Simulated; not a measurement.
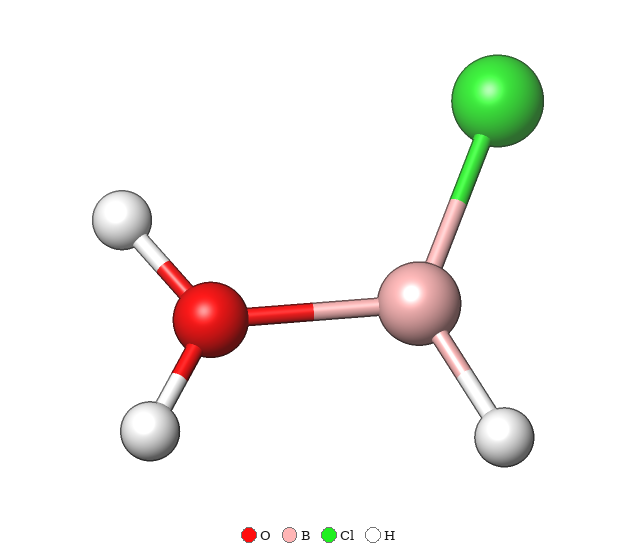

The species has charge +1 and is a spin singlet. Computed geometry: PBE0-D4/def2-TZVP optimisation. No frequency run is at hand to confirm it as a minimum. Method: RKS PBE0-D4/def2-TZVPP.

Predict the main results.

The species is BClH₃O⁺ (`[OH2+]BCl`).
- HOMO energy (Kohn–Sham orbital): −15.14 eV
- LUMO energy (Kohn–Sham orbital): −7.01 eV
- HOMO–LUMO gap: 8.13 eV

The PBE0-D4/def2-TZVPP run behind this (6 atoms in its input) needed 1.1 s on 2 threads of Arm Neoverse V2. The host was shared, so the time is rough. The program was a development build.
